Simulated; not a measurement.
## Geometry relaxation of BH₅Se

The run: geometry relaxation of BH₅Se. Method and program: RKS BHLYP-D4/def2-SVP.

It belongs to a series of runs on one base structure; here: end point A relaxed.

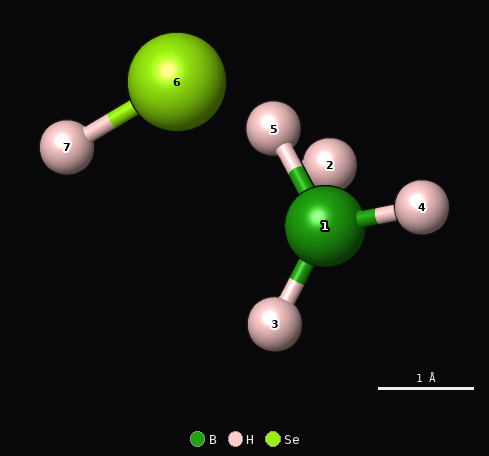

**Figure 1.** The input geometry (ball-and-stick view, seen at a tilt; atoms are numbered from 1 in the order of the input). Bond lengths as drawn: B–H 1.16 to 1.35 Å and H–Se 1.44 Å.

Input file:
```yaml
crystal:
  periodic: [false, false, false]
  atoms:
    - { symbol: B, position_ang: [-0.2968, -0.2671, -0.6534] }
    - { symbol: H, position_ang: [0.221, -1.4849, 0.0798] }
    - { symbol: H, position_ang: [0.5198, 0.1033, -1.3925] }
    - { symbol: H, position_ang: [-1.4143, -0.4535, -0.9092] }
    - { symbol: H, position_ang: [0.1183, -0.6466, 0.5789] }
    - { symbol: Se, position_ang: [-0.2697, 1.2034, 1.2198] }
    - { symbol: H, position_ang: [1.1218, 1.5454, 1.0765] }
basis:
  gaussian: { orbitals: def2-SVP }
hamiltonian:
  xc: bhlyp
  dispersion: d4
relax:
  f_tol: 0.03
  max_steps: 50
```

Run as:
```bash
dft run input.yaml --threads 1 --pin off --max-ram 2048MiB --backend cpu --events-out ev --progress --plain --runs-dir out
```

Log:
```
Error: YAML parse error: error: line 14 column 7: hamiltonian.xc: unknown variant `bhlyp`, expected one of `lda`, `lda-pw`, `pw92`, `pbe`, `pbesol`, `rpbe`, `revpbe`, `blyp`, `pbe0`, `revpbe0`, `b3lyp`, `b3lyp5`, `hse06`, `wpbeh`, `hiss`, `lc_wpbe`, `cam_b3lyp`, `hf`, `r2scan`, `r2scanh`, `r2scan0`, `r2scan50`
  --> <input>:14:7
   |
12 |   gaussian: { orbitals: def2-SVP }
13 | hamiltonian:
14 |   xc: bhlyp
   |       ^ hamiltonian.xc: unknown variant `bhlyp`, expected one of `lda`, `lda-pw`, `pw92`, `pbe`, `pbesol`, `rpbe`, `revpbe`, `blyp`, `pbe0`, `revpbe0`, `b3lyp`, `b3lyp5`, `hse06`, `wpbeh`, `hiss`, `lc_wpbe`, `cam_b3lyp`, `hf`, `r2scan`, `r2scanh`, `r2scan0`, `r2scan50`
15 |   dispersion: d4
16 | relax:
   |
```

What the run reported:

- outcome: refused by the program
- hardware: 1 thread of Arm Neoverse V2, 112 GiB of memory available, shared host

Diagnosis:

The program refused the input: “YAML parse error: error: line 14 column 7: hamiltonian.xc: unknown variant `bhlyp`, expected one of `lda`, `lda-pw`, `pw92`, `pbe`, `pbesol`, `rpbe`, `revpbe`, `blyp`, `pbe0`, `revpbe0`, `b3lyp`, `b3lyp5`, `hse06`, `wpbeh`, `hiss`, `lc_wpbe`, `cam_b3lyp`, `hf`, `r2scan`, `r2scanh`, `r2scan0`, `r2scan50` --> …”

The BHLYP-D4/def2-SVP relaxation behind this (7 atoms in its input) lasted 0.01 s of wall time on one thread of Arm Neoverse V2. The machine was shared with other jobs. The program was a development build.
